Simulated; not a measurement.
# Pd(111) / 4.5 Å vacuum / Pd(111): how long must the leads be?

A convergence test of lead length for Pd(111) / 4.5 Å vacuum / Pd(111).

Program: an electronic-structure code. Level of theory: plane-wave DFT, PBE, PAW files; density and current solved under bias between two reservoirs (Landauer), atoms on ideal sites. Results are calculated unless marked as measured.

## (1) Starting point

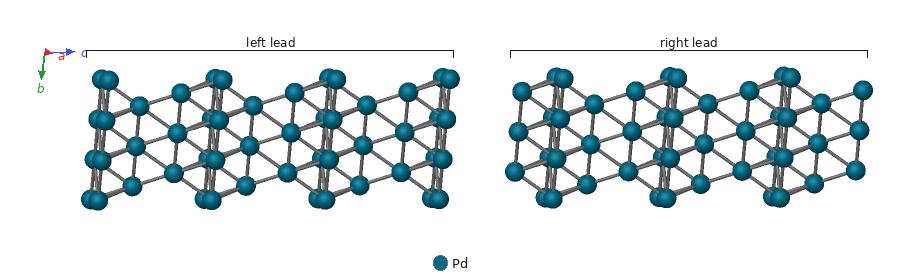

Start, viewed from the side, with the c axis across the page; palladium blue. 1×3×1 cells are drawn. Some periodic images of atoms are drawn too.

The cell holds 20 atoms: 20 Pd. Cell: a = 2.751 Å, b = 2.751 Å, c = 58.924 Å, α = 90.0°, β = 90.0°, γ = 120.0°. It derives from Pd. Regions: left lead, 10 atoms (10 Pd); right lead, 10 atoms (10 Pd). Vacuum lies along c.

## (2) Leads of 20.2 Å

The density is solved on a 8×8 mesh with one point along the slab's normal, since vacuum closes the cell; the transmission takes a finer 18×18 mesh, because tunnelling weighs small parts of the zone. The current is taken at 300 K, and the energy step of 0.036 eV resolves that Fermi function; the density is filled with the wider smearing of 0.1 eV, which the coarser mesh needs. The outer part of each lead acts as a reservoir. Here each lead spans 20.2 Å between its outer planes; longer leads screen the junction better and cost more bands and plane waves.

The input, input.yaml:

```yaml
crystal:
  lattice:
    - [2.7505039575, 0.0, 0.0]
    - [-1.3752519787, 2.3820063004, 0.0]
    - [0.0, 0.0, 58.9239873877]
  atoms:
    - { symbol: Pd, position: [0.0, 0.0, 0.11879712] }
    - { symbol: Pd, position: [0.3333333333, 0.6666666667, 0.1569102413] }
    - { symbol: Pd, position: [0.6666666667, 0.3333333333, 0.1950233625] }
    - { symbol: Pd, position: [0.0, 0.0, 0.2331364838] }
    - { symbol: Pd, position: [0.3333333333, 0.6666666667, 0.2712496051] }
    - { symbol: Pd, position: [0.6666666667, 0.3333333333, 0.3093627263] }
    - { symbol: Pd, position: [0.0, 0.0, 0.3474758476] }
    - { symbol: Pd, position: [0.3333333333, 0.6666666667, 0.3855889689] }
    - { symbol: Pd, position: [0.6666666667, 0.3333333333, 0.4237020902] }
    - { symbol: Pd, position: [0.0, 0.0, 0.4618152114] }
    - { symbol: Pd, position: [0.6666666667, 0.3333333333, 0.5381847886] }
    - { symbol: Pd, position: [0.0, 0.0, 0.5762979098] }
    - { symbol: Pd, position: [0.3333333333, 0.6666666667, 0.6144110311] }
    - { symbol: Pd, position: [0.6666666667, 0.3333333333, 0.6525241524] }
    - { symbol: Pd, position: [0.0, 0.0, 0.6906372737] }
    - { symbol: Pd, position: [0.3333333333, 0.6666666667, 0.7287503949] }
    - { symbol: Pd, position: [0.6666666667, 0.3333333333, 0.7668635162] }
    - { symbol: Pd, position: [0.0, 0.0, 0.8049766375] }
    - { symbol: Pd, position: [0.3333333333, 0.6666666667, 0.8430897587] }
    - { symbol: Pd, position: [0.6666666667, 0.3333333333, 0.88120288] }
kpoints:
  mp_grid: { grid: [8, 8, 1] }
hamiltonian:
  xc: pbe
scf:
  occupations: { method: fermi_dirac, width: 0.1 }
  max_iter: 80
output:
  current_voltage:
    leads: [[4, 5], [14, 15]]
    bias: [0.5]
    kmesh: [18, 18]
    de: 0.036
    electrode_ends: [9, 10]
  write_potential: true
  write_density: true
  volumetric_format: npy
```

Command:

```
$ dft run input.yaml --threads 4 --pin off --max-ram 15360MiB --backend cpu --events-out ev --progress --plain --runs-dir out
```

Numbers of over 12 decimals in the logs are rounded to 6 here.

Log:

```text
Engine: dft, x86_64-unknown-linux-gnu
Pseudopotentials: kind: paw
Pseudopotential: Pd, paw, valence charge 18, recommended cutoff 420 eV (normal), Pd.paw
Functional definition: PBE
  parameter kappa = 0.804
  parameter beta = 0.066725
  exchange = pbe_x(kappa = kappa, mu = beta*pi^2/3)
  correlation = pbe_c(beta = beta)
Crystal: 20 atoms, lattice volume = 386.053 Å³
Basis set: ecut = 420 eV, 7547 PW (Γ)
Bands: 216, of which v1, the nominal top of the filled ones, is band 180 counted from 1 (179 counted from 0)
Symmetry: 12 space group operations
Space group: P-3m1 (ITA 164), of the structure as read, at distance tolerance 7.3e-5 Å
k-points: 10 of 64
Non-local potential: Pd, projectors of the file, l = 0: 2, l = 1: 2, l = 2: 2, l = 3: 1
PAW form: soft (Blöchl's): semilocal exchange-correlation on the pseudo side does not see the compensation charge
PAW one-centre angular grid: Pd, 590 points (default); XC on 64 Gauss nodes
Initial density: superposition of atomic densities (neutral atoms: chi_scale 0, normalization atom), corrected by the library's trained network
Initial wavefunctions: pseudopotential atomic-orbital guess
Functional: x = pbe(κ = 0.804, μ = 0.219515), c = pbe(β = 0.066725)
SCF iter   1: F=—  HF=-139455.258019 eV  |F-HF|=—  |Δ(HF+E_count)|=         —  Δρ=1.58e-2  dr2=4.06e1  ethr=1.77e-3  ⟨swp⟩=6.1  Hψ=7997  notcnv=0  defer=99
preconditioner: auto → LDOS  [metal: Δε(μ)=0.022 eV  Ē_g=8.042 eV  σ=0.100 eV  W_gap=0.06  n_scr=116 (ndim 8)  ℏωp=26.7 eV  f_vac=0.218  D(μ)=37.37/eV (n_scr^D=444)  β→1.0]
SCF iter   2: F=—  HF=-139455.143333 eV  |F-HF|=—  |Δ(HF+E_count)|=   1.15e-1  Δρ=6.03e-3  dr2=1.37e0  ethr=1.77e-3  ⟨swp⟩=1.9  Hψ=2544  notcnv=0  defer=128
SCF iter   3: F=—  HF=-139455.116666 eV  |F-HF|=—  |Δ(HF+E_count)|=   2.67e-2  Δρ=1.60e-3  dr2=9.97e-2  ethr=3.80e-4  ⟨swp⟩=1.6  Hψ=2036  notcnv=0  defer=158
SCF iter   4: F=—  HF=-139455.119310 eV  |F-HF|=—  |Δ(HF+E_count)|=   2.64e-3  Δρ=7.45e-4  dr2=1.70e-2  ethr=2.77e-5  ⟨swp⟩=1.3  Hψ=2010  notcnv=0  defer=158
SCF iter   5: F=—  HF=-139455.119418 eV  |F-HF|=—  |Δ(HF+E_count)|=   1.08e-4  Δρ=5.46e-4  dr2=1.71e-3  ethr=4.73e-6  ⟨swp⟩=2.0  Hψ=2543  notcnv=0  defer=158
SCF iter   6: F=—  HF=-139455.119198 eV  |F-HF|=—  |Δ(HF+E_count)|=   2.20e-4  Δρ=2.06e-4  dr2=3.54e-4  ethr=4.75e-7  ⟨swp⟩=2.0  Hψ=2856  notcnv=0  defer=158
SCF iter   7: F=—  HF=-139455.119225 eV  |F-HF|=—  |Δ(HF+E_count)|=   2.69e-5  Δρ=2.17e-4  dr2=4.87e-4  ethr=9.83e-8  ⟨swp⟩=2.8  Hψ=3696  notcnv=0  defer=158
SCF iter   8: F=—  HF=-139455.119161 eV  |F-HF|=—  |Δ(HF+E_count)|=   6.42e-5  Δρ=9.63e-5  dr2=7.74e-5  ethr=9.83e-8  ⟨swp⟩=2.0  Hψ=2848  notcnv=0  defer=158
SCF iter   9: F=—  HF=-139455.119017 eV  |F-HF|=—  |Δ(HF+E_count)|=   1.44e-4  Δρ=1.85e-5  dr2=6.87e-6  ethr=2.15e-8  ⟨swp⟩=2.1  Hψ=3100  notcnv=0  defer=135
SCF iter  10: F=—  HF=-139455.119016 eV  |F-HF|=—  |Δ(HF+E_count)|=   4.25e-7  Δρ=7.63e-6  dr2=6.21e-7  ethr=1.91e-9  ⟨swp⟩=2.0  Hψ=3000  notcnv=0  defer=135
SCF iter  11: F=—  HF=-139455.119016 eV  |F-HF|=—  |Δ(HF+E_count)|=   2.34e-8  Δρ=4.05e-6  dr2=1.83e-7  ethr=2.78e-11  ⟨swp⟩=11.7  Hψ=8117  notcnv=0
SCF iter  12: F=-139455.119016 eV  HF=-139455.119016 eV  |F-HF|=4.68e-8  |Δ(HF+E_count)|=   6.93e-9  Δρ=1.64e-6  dr2=5.01e-8  ethr=2.78e-11  ⟨swp⟩=2.6  Hψ=4264  notcnv=0
SCF 1 converged in 12 iterations: F = -139455.119016 eV  dr2 = 5.01e-8
  greatest PAW one-centre occupation: 0.999 electrons in one spin orbital (limit 2), on the Pd atom at site 19 (counted from 0), in its partial waves of l = 0
bias +0 V, iteration  1: dr2 2.53e-1 eV, mean Fermi level 13.9635 eV
bias +0 V, iteration  2: dr2 1.26e-2 eV, mean Fermi level 13.9577 eV
bias +0 V, iteration  3: dr2 5.63e-3 eV, mean Fermi level 13.9668 eV
bias +0 V, iteration  4: dr2 8.56e-4 eV, mean Fermi level 13.9631 eV
bias +0 V, iteration  5: dr2 6.78e-5 eV, mean Fermi level 13.9634 eV
bias +0 V, iteration  6: dr2 2.34e-5 eV, mean Fermi level 13.9639 eV
bias +0 V, iteration  7: dr2 3.55e-6 eV, mean Fermi level 13.9637 eV
bias +0 V, iteration  8: dr2 6.87e-7 eV, mean Fermi level 13.9637 eV
bias +0 V, iteration  9: dr2 9.72e-8 eV, mean Fermi level 13.9637 eV
bias +0.5 V, iteration  1: dr2 1.68e3 eV, mean Fermi level 14.0132 eV
bias +0.5 V, iteration  2: dr2 4.05e2 eV, mean Fermi level 13.9622 eV
bias +0.5 V, iteration  3: dr2 3.01e0 eV, mean Fermi level 13.9748 eV
bias +0.5 V, iteration  4: dr2 1.07e0 eV, mean Fermi level 13.9661 eV
bias +0.5 V, iteration  5: dr2 1.86e-2 eV, mean Fermi level 13.9644 eV
bias +0.5 V, iteration  6: dr2 7.78e-3 eV, mean Fermi level 13.9641 eV
bias +0.5 V, iteration  7: dr2 2.31e-3 eV, mean Fermi level 13.9642 eV
bias +0.5 V, iteration  8: dr2 1.50e-4 eV, mean Fermi level 13.9646 eV
bias +0.5 V, iteration  9: dr2 2.03e-5 eV, mean Fermi level 13.9644 eV
bias +0.5 V, iteration 10: dr2 8.85e-6 eV, mean Fermi level 13.9644 eV
bias +0.5 V, iteration 11: dr2 8.42e-7 eV, mean Fermi level 13.9644 eV
bias +0.5 V, iteration 12: dr2 3.26e-7 eV, mean Fermi level 13.9644 eV
bias +0.5 V, iteration 13: dr2 4.54e-8 eV, mean Fermi level 13.9644 eV
transmission: 128 of 1258 steps passed
transmission: 252 of 1258 steps passed
[...]
transmission: 1258 of 1258 steps passed
WARN: The output density's exchange-correlation potential varies sharply where the density is thin. Do not read a vacuum level from v_tot or v_xc, or from such a field of the output density. On a cell that repeats whose density bears no net charge and no dipole along the vacuum's axis use v_es (v_loc + v_h of the components); under efield.dipole_correction with no amplitude use v_es + v_field, which holds any externa [...]
SCF converged after 12 iterations
Free energy (F): -139455.119016 eV
Harris-Foulkes:  -139455.119016 eV  (|F-HF|=4.68e-8)
Internal energy: -139453.876111 eV  (E = F + TS)
E sigma→0 (E₀):  -139454.497564 eV
Entropy (-TS):   -1.242906 eV (-62.145 meV/atom)
Fermi energy:    13.958791 eV
--- Per-component energies (eV) ---
  E_band       = -4825.260571
  E_kinetic    = 10279.882677
  E_local      = -631798.802639  (includes V_loc(G=0)·N_el)
  E_nonlocal   = 4346.124228
  E_hartree    = 311585.900324
  E_xc         = -3373.566870
  E_vxc        = -4232.435688  (∫ρ·V_xc dr)
  E_paw        = -75006.845068  (= ΣΔE_a)
  E_vpaw       = -6591.779814  (= ΣTr[D̂ρ^β])
  E_aug_tail   = 0.004625  (compensation charges beyond the density's cutoff)
  E_ewald      = 244513.426613
  E_smearing   = -1.242906  (= −TS)
  E_closure    = -0.000000  (closes the sum)
  Σ components = -139455.119016   (vs F -139455.119016, Δ=0.00e0)
--- Band table (eV; the first three rows and the last of 10) ---
  k-point 0: bands = [... 176 lower, 13.1212, 13.1216, 13.1216, 13.1769, 13.3842, 13.3842, 13.3846, 13.3846, ... 32 higher]
  k-point 1: bands = [... 176 lower, 12.9489, 12.9501, 13.0888, 13.1456, 13.1461, 13.2029, 13.4009, 13.4014, ... 32 higher]
  k-point 2: bands = [... 176 lower, 13.1154, 13.1179, 13.2256, 13.2261, 13.4244, 13.4252, 13.6441, 13.6705, ... 32 higher]
  k-point 9: bands = [... 176 lower, 13.9015, 13.9025, 13.9026, 13.9032, 18.7890, 18.7892, 18.8585, 18.8598, ... 32 higher]
--- Current–voltage curve ---
  leads      : [4, 5] from 7.00 to 27.21 and [14, 15] from 31.71 to 51.92 Å, reservoirs outside 19.86 and 39.06
  electrodes : end at 27.21 and 31.71 Å
  density    : 251 bands, filled at a thermal energy of 1.000e-1 eV; current at 300 K
  bias (V)   current (A)   every other point   every other energy   edges, levels   drop (V)   electrons moved   misfit (meV)   iterations
        +0      0.0000e0            0.0000e0             0.0000e0        0.0000e0     +0.000            0.00e0           47.2   9
      +0.5     4.1255e-6           4.0492e-6            4.1235e-6       8.0348e-9     +0.483           8.21e-3           49.4   13
  At 0 V the conductance is 7.8010e-6 S, 1.1907e14 S/m².
```

It took 2.5 min on 4 threads of Intel Xeon Platinum 8488C (Sapphire Rapids), shared host; peak memory 2.9 GiB; 8.4 min of CPU time.

The run finished; it serves as a test, and its numbers are not taken as the result.

## (3) Leads of 22.5 Å

System of this step: Pd(111) / 4.5 Å vacuum / Pd(111). The cell holds 22 atoms: 22 Pd. Its edges and angles: a = 2.751 Å, b = 2.751 Å, c = 63.416 Å, α = 90.0°, β = 90.0°, γ = 120.0°. It derives from Pd. Regions: left lead, 11 atoms (11 Pd); right lead, 11 atoms (11 Pd). Vacuum lies along c.

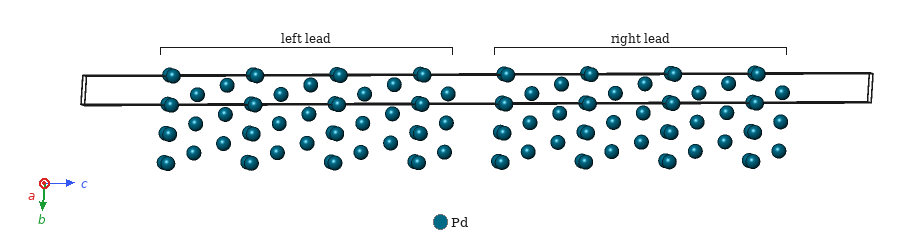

The cell of this step (palladium blue). 1×3×1 cells are drawn. Some periodic images of atoms are drawn too.

The input, input.yaml:

```yaml
crystal:
  lattice:
    - [2.7505039575, 0.0, 0.0]
    - [-1.3752519787, 2.3820063004, 0.0]
    - [0.0, 0.0, 63.4155415419]
  atoms:
    - { symbol: Pd, position: [0.0, 0.0, 0.1103830359] }
    - { symbol: Pd, position: [0.3333333333, 0.6666666667, 0.1457967062] }
    - { symbol: Pd, position: [0.6666666667, 0.3333333333, 0.1812103764] }
    - { symbol: Pd, position: [0.0, 0.0, 0.2166240467] }
    - { symbol: Pd, position: [0.3333333333, 0.6666666667, 0.2520377169] }
    - { symbol: Pd, position: [0.6666666667, 0.3333333333, 0.2874513872] }
    - { symbol: Pd, position: [0.0, 0.0, 0.3228650574] }
    - { symbol: Pd, position: [0.3333333333, 0.6666666667, 0.3582787277] }
    - { symbol: Pd, position: [0.6666666667, 0.3333333333, 0.3936923979] }
    - { symbol: Pd, position: [0.0, 0.0, 0.4291060682] }
    - { symbol: Pd, position: [0.3333333333, 0.6666666667, 0.4645197385] }
    - { symbol: Pd, position: [0.0, 0.0, 0.5354802615] }
    - { symbol: Pd, position: [0.3333333333, 0.6666666667, 0.5708939318] }
    - { symbol: Pd, position: [0.6666666667, 0.3333333333, 0.6063076021] }
    - { symbol: Pd, position: [0.0, 0.0, 0.6417212723] }
    - { symbol: Pd, position: [0.3333333333, 0.6666666667, 0.6771349426] }
    - { symbol: Pd, position: [0.6666666667, 0.3333333333, 0.7125486128] }
    - { symbol: Pd, position: [0.0, 0.0, 0.7479622831] }
    - { symbol: Pd, position: [0.3333333333, 0.6666666667, 0.7833759533] }
    - { symbol: Pd, position: [0.6666666667, 0.3333333333, 0.8187896236] }
    - { symbol: Pd, position: [0.0, 0.0, 0.8542032938] }
    - { symbol: Pd, position: [0.3333333333, 0.6666666667, 0.8896169641] }
kpoints:
  mp_grid: { grid: [8, 8, 1] }
hamiltonian:
  xc: pbe
scf:
  occupations: { method: fermi_dirac, width: 0.1 }
  max_iter: 80
output:
  current_voltage:
    leads: [[4, 5], [15, 16]]
    bias: [0.5]
    kmesh: [18, 18]
    de: 0.036
    electrode_ends: [10, 11]
  write_potential: true
  write_density: true
  volumetric_format: npy
```

Log:

```text
[...]
Crystal: 22 atoms, lattice volume = 415.481 Å³
Basis set: ecut = 420 eV, 8125 PW (Γ)
Bands: 238, of which v1, the nominal top of the filled ones, is band 198 counted from 1 (197 counted from 0)
Symmetry: 12 space group operations
[...]
k-points: 10 of 64
[...]
SCF iter   1: F=—  HF=-153400.975816 eV  |F-HF|=—  |Δ(HF+E_count)|=         —  Δρ=1.57e-2  dr2=4.91e1  ethr=1.77e-3  ⟨swp⟩=6.2  Hψ=8901  notcnv=0  defer=120
[...]
SCF iter  12: F=-153400.827734 eV  HF=-153400.827734 eV  |F-HF|=5.15e-8  |Δ(HF+E_count)|=   3.49e-9  Δρ=1.66e-6  dr2=5.36e-8  ethr=2.53e-11  ⟨swp⟩=11.0  Hψ=7576  notcnv=0
SCF 1 converged in 12 iterations: F = -153400.827734 eV  dr2 = 5.36e-8
[...]
bias +0 V, iteration  1: dr2 1.86e-1 eV, mean Fermi level 14.3896 eV
bias +0 V, iteration  2: dr2 5.14e-3 eV, mean Fermi level 14.3844 eV
bias +0 V, iteration  3: dr2 2.37e-3 eV, mean Fermi level 14.3923 eV
bias +0 V, iteration  4: dr2 3.76e-4 eV, mean Fermi level 14.3895 eV
bias +0 V, iteration  5: dr2 4.33e-5 eV, mean Fermi level 14.3895 eV
bias +0 V, iteration  6: dr2 9.05e-6 eV, mean Fermi level 14.3899 eV
bias +0 V, iteration  7: dr2 1.18e-6 eV, mean Fermi level 14.3899 eV
bias +0 V, iteration  8: dr2 1.95e-7 eV, mean Fermi level 14.3898 eV
bias +0 V, iteration  9: dr2 4.42e-8 eV, mean Fermi level 14.3898 eV
bias +0.5 V, iteration  1: dr2 2.18e3 eV, mean Fermi level 14.4379 eV
bias +0.5 V, iteration  2: dr2 4.10e2 eV, mean Fermi level 14.3824 eV
bias +0.5 V, iteration  3: dr2 7.91e0 eV, mean Fermi level 14.4001 eV
bias +0.5 V, iteration  4: dr2 1.25e0 eV, mean Fermi level 14.3916 eV
bias +0.5 V, iteration  5: dr2 3.34e-3 eV, mean Fermi level 14.3898 eV
bias +0.5 V, iteration  6: dr2 1.48e-2 eV, mean Fermi level 14.3897 eV
bias +0.5 V, iteration  7: dr2 4.65e-3 eV, mean Fermi level 14.3901 eV
bias +0.5 V, iteration  8: dr2 1.05e-4 eV, mean Fermi level 14.3902 eV
bias +0.5 V, iteration  9: dr2 4.40e-5 eV, mean Fermi level 14.3901 eV
bias +0.5 V, iteration 10: dr2 1.59e-4 eV, mean Fermi level 14.3898 eV
bias +0.5 V, iteration 11: dr2 2.89e-6 eV, mean Fermi level 14.3900 eV
bias +0.5 V, iteration 12: dr2 1.80e-7 eV, mean Fermi level 14.3900 eV
bias +0.5 V, iteration 13: dr2 1.58e-7 eV, mean Fermi level 14.3900 eV
bias +0.5 V, iteration 14: dr2 1.82e-8 eV, mean Fermi level 14.3900 eV
transmission: 128 of 1258 steps passed
transmission: 252 of 1258 steps passed
[...]
transmission: 1258 of 1258 steps passed
[...]
SCF converged after 12 iterations
Free energy (F): -153400.827734 eV
[...]
Internal energy: -153399.450442 eV  (E = F + TS)
E sigma→0 (E₀):  -153400.139088 eV
Entropy (-TS):   -1.377292 eV (-62.604 meV/atom)
Fermi energy:    14.386377 eV
[...]
--- Band table (eV; the first three rows and the last of 10) ---
  k-point 0: bands = [... 194 lower, 13.6288, 13.6398, 13.6398, 13.6402, 13.6402, 13.8166, 13.8815, 13.8815, ... 36 higher]
  k-point 1: bands = [... 194 lower, 13.3969, 13.4539, 13.4543, 13.5010, 13.6616, 13.6621, 13.7036, 13.8099, ... 36 higher]
  k-point 2: bands = [... 194 lower, 13.5902, 13.5907, 13.7139, 13.7144, 13.8095, 13.8915, 13.9229, 13.9237, ... 36 higher]
  k-point 9: bands = [... 194 lower, 14.3253, 14.3253, 14.3386, 14.3397, 19.2100, 19.2102, 19.2658, 19.2666, ... 36 higher]
--- Current–voltage curve ---
[...]
electrodes : end at 29.46 and 33.96 Å
  density    : 276 bands, filled at a thermal energy of 1.000e-1 eV; current at 300 K
[...]
At 0 V the conductance is 7.7830e-6 S, 1.1879e14 S/m².
```

It took 2.7 min on 4 threads; peak memory 3.4 GiB.

This step gave:

```yaml
free_energy: -153400.8277 eV
energy_at_zero_smearing: -153400.1391 eV
fermi_energy: 14.39 eV
conductance_at_0_v: 1.19e14 S/m²
conductance_at_0_v_per_cell: 0.1005 G₀
current_at_0p5_v: 4.13e-6 A
voltage_drop_at_0p5_v: 0.4841 V
cell_area: 6.552 Å²
i_v_at_the_lowest_positive_bias_per_cell: 0.1065 G₀
```

Cell area 6.552 Å². The current through one cell, I by bias:

| bias (V) | current through one cell, I (μA) |
| --- | --- |
| 0.000 | 0 |
| 0.500 | 4.13 |

Curves for up to five of the biases; the window between the two Fermi levels is ±V/2. The transmission per spin, zone mean by energy, zero at the mean Fermi level; read off at these points:

| energy (eV) | 0 V | 0.5 V |
| --- | --- | --- |
| -0.540 | - | 0.164 |
| -0.432 | - | 0.143 |
| -0.288 | 0.157 | 0.124 |
| -0.180 | 0.137 | 0.115 |
| -0.072 | 0.111 | 0.108 |
| 0.000 | 0.0983 | 0.106 |
| 0.072 | 0.0944 | 0.102 |
| 0.180 | 0.0948 | 0.0967 |
| 0.288 | 0.0969 | 0.0979 |
| 0.432 | - | 0.102 |
| 0.540 | - | 0.106 |

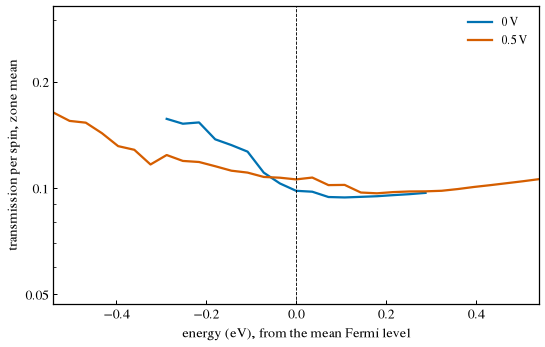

Transmission per spin, zone mean, plotted against energy.

The open channels of the leads at 0 V, zone mean by energy, zero at the Fermi level:

| energy (eV) | channels left | channels right |
| --- | --- | --- |
| -0.288 | 1.98 | 1.98 |
| -0.252 | 2.13 | 2.13 |
| -0.216 | 2.02 | 2.02 |
| -0.180 | 1.94 | 1.94 |
| -0.144 | 1.83 | 1.83 |
| -0.108 | 1.78 | 1.78 |
| -0.072 | 1.59 | 1.59 |
| -0.036 | 1.43 | 1.43 |
| 0.000 | 1.30 | 1.30 |
| 0.036 | 1.02 | 1.02 |
| 0.072 | 1.04 | 1.04 |
| 0.108 | 0.910 | 0.910 |
| 0.144 | 0.910 | 0.910 |
| 0.180 | 0.781 | 0.781 |
| 0.216 | 0.651 | 0.651 |
| 0.252 | 0.568 | 0.568 |
| 0.288 | 0.485 | 0.485 |

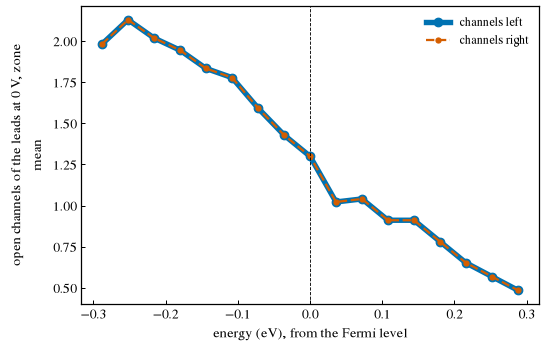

Open channels of the leads at 0 V, zone mean, plotted against energy.

The Hartree potential energy less that at 0 V, planar mean, 0.5 V by z:

| z (Å) | Hartree potential energy less that at 0 V, planar mean, 0.5 V (eV) |
| --- | --- |
| 2.5 | 0.112 |
| 5.0 | 0.223 |
| 7.5 | 0.250 |
| 10.0 | 0.249 |
| 12.5 | 0.247 |
| 15.0 | 0.244 |
| 17.5 | 0.242 |
| 20.0 | 0.243 |
| 22.5 | 0.246 |
| 25.0 | 0.247 |
| 27.5 | 0.246 |
| 30.0 | 0.239 |
| 32.5 | -0.159 |
| 35.0 | -0.234 |
| 37.5 | -0.239 |
| 40.0 | -0.240 |
| 42.5 | -0.243 |
| 45.0 | -0.247 |
| 47.5 | -0.249 |
| 50.0 | -0.248 |
| 52.5 | -0.249 |
| 55.0 | -0.250 |
| 57.5 | -0.247 |
| 60.0 | -0.159 |
| 62.5 | -0.0446 |

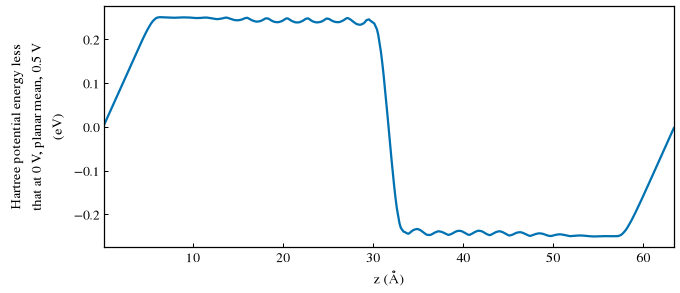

Hartree potential energy less that at 0 V, planar mean, 0.5 V, plotted against z.

The biased cycles converged, and the potential of a lead differs from one period to the next by at most 26 meV, within some hundredths of an eV as wanted.

(Part 1 of 2 ends here.)

[Logs are printed without paths, hosts, clocks, repeated set-up lines and the standing remarks that a program may print on its own settings, such as how far it seeks lower states.]

[Hosts, paths, dates, database ids (printed as entryN), source tags and the programs' standing remarks are cut or masked in the printed files.]
